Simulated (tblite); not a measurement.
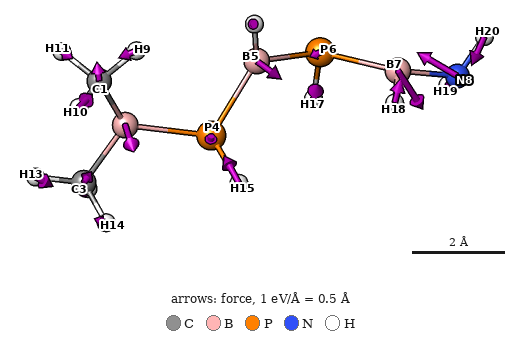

Starting geometry of C2H12B3NP2 with the computed forces as purple arrows. Style: ball-and-stick. Shown from a free direction.

Theory: GFN2-xTB geometry optimisation, gas phase (tblite 0.8.0). 

Question: What follows when this structure is relaxed?

Answer: It isn't relaxed: the largest force vector, on a B atom, is 2.48 eV/Å. The final displacements follow the starting forces only in part (cosine between the two patterns 0.30). After 184 geometry steps the energy has fallen by 300.4 kJ/mol. An H atom moves most after the best rigid fit: 2.44 Å. By element the largest moves are H 2.44 Å, B 0.75 Å, P 0.51 Å, N 0.49 Å, C 0.38 Å. Among the contacts that change: B–N 1.533 → 1.382 Å, B–P 1.937 → 1.847 Å, H–P 1.458 → 1.387 Å, B–P 1.942 → 1.878 Å. Bond angles that change, for instance: B–N–H 110.3° → 123.4°, B–N–H 112.0° → 123.9°, B–P–H 113.2° → 105.5°. Among other motions, groups turn about B–P by about 25°.

Time and hardware: the GFN2-xTB geometry optimisation behind this (20 atoms in its input) took 1.4 s of wall time on one thread of Intel Xeon 6975P-C, with a peak memory of 0.18 GiB. The host was shared with other jobs.
